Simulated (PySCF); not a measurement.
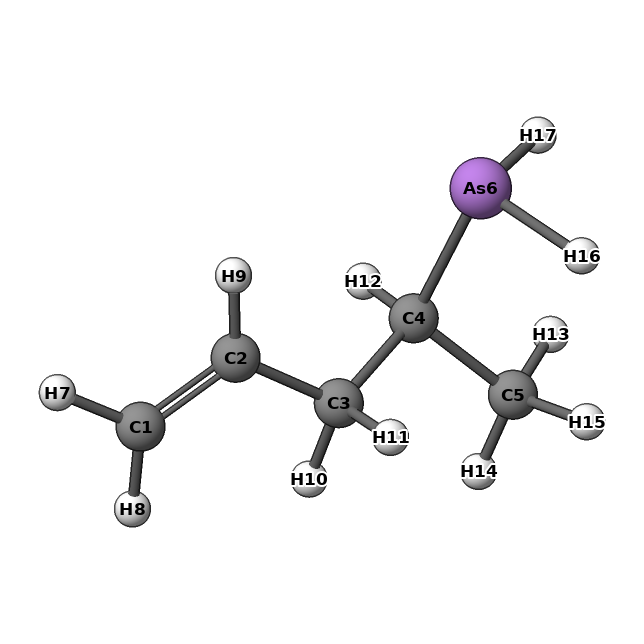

The questions are on isotropic NMR shieldings of the C atoms. Geometry: a frame of a GFN2-xTB molecular-dynamics simulation, not a minimum. Level of theory: GIAO PBE0/pcSseg-1 NMR shielding, non-relativistic, gas phase (PySCF 2.14.0).

List the isotropic NMR shieldings of the C atoms.

```tsv
atom	σ (ppm)
C1	61.1
C2	35.6
C3	139.6
C4	155.6
C5	144.9
```

Cost: the PBE0/pcSseg-1 NMR shielding run behind this (17 atoms in its input) needed 58 s of wall time on one thread (processor not recorded).
